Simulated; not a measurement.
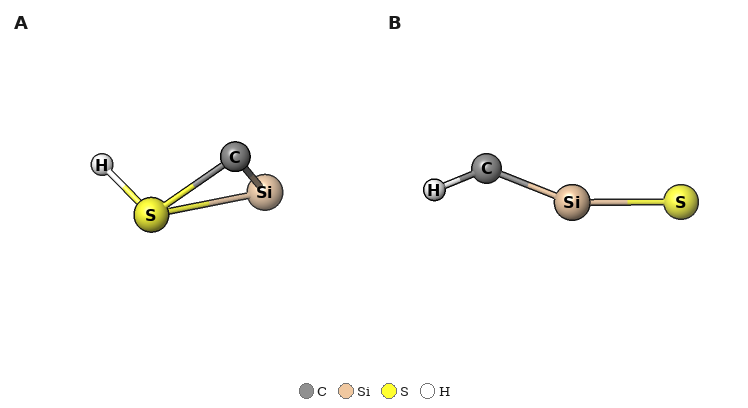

2 stationary structures of one formula. State: charge −1, singlet. Geometries: PBE-D4/def2-SVPD. Electronic energies: PBE-D4/def2-SVPD, without zero-point energy. No frequency run is at hand to confirm each as a minimum.

### Which structure is the most stable?

B is lowest; A lies 185.4 kJ/mol above it (C1).

Of two timed runs behind this (inputs of 4 atoms), the shorter took 11 s of wall time and the longer 30 s, on 2 threads of Arm Neoverse V1. The hosts were shared with other jobs. The program was a development build.
